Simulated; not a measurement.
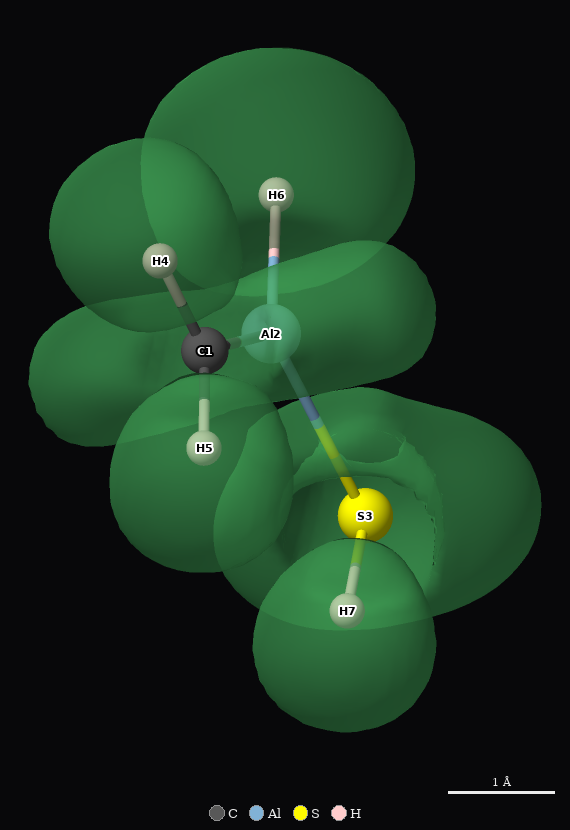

The picture shows: CH$_{4}$AlS (SMILES [CH2-][AlH][SH]) (charge −1). Isosurface of the ELF at 0.8 (green), seen at an oblique angle. Only the valence region is drawn (cores and ρ < 0.01 e/Å³ removed).

The highest occupied orbital lies above zero, a sign that basis and functional describe the outermost electron poorly.

Theory: RKS r2SCAN-D4/def2-SVP.

The calculation's input:

```
crystal:
  periodic: [false, false, false]
  atoms:
    - { symbol: C, position_ang: [-0.63173, 0.28072, -1.18468] }
    - { symbol: Al, position_ang: [-0.1519, 0.13697, 0.6407] }
    - { symbol: S, position_ang: [1.60557, -1.26122, 1.18772] }
    - { symbol: H, position_ang: [-1.7469, 0.24226, -1.22386] }
    - { symbol: H, position_ang: [-0.40101, 1.33925, -1.4604] }
    - { symbol: H, position_ang: [-0.43405, 0.63533, 2.16342] }
    - { symbol: H, position_ang: [1.76002, -1.37331, -0.12291] }
total_charge: -1
basis:
  gaussian: { orbitals: def2-SVP }
hamiltonian:
  xc: r2scan
  dispersion: d4
relax:
  f_tol: 0.015
  max_steps: 40
output:
  orbitals: {}
```

Command:

```sh
dft run input.yaml --threads 1 --pin off --max-ram 2048MiB --backend cpu --events-out ev --progress --plain --runs-dir out
```

The fields are those of the relaxed geometry.

### Identify the bonds, lone pairs and shells in this picture.

At this value the surface marks out one region between bonded Al–C atoms (shared pairs), four regions around hydrogen nuclei and one region on S in which the atom's valence shell and bonds are merged.

Values along some short contacts:
C–Al (1.83 Å): the ELF peaks at about 0.90 between the atoms; a polar covalent bond. Al–S (2.30 Å): the ELF peaks at about 0.90 in the valence shell of S, 1.0 Å from its nucleus, and is about 0.90 at the midpoint.

The r2SCAN-D4/def2-SVP relaxation behind this (7 atoms in its input) took 24 s on one thread of AMD EPYC 9R45 (Zen 5), with a peak memory of 0.16 GiB. The host was shared, and the program was a development build.
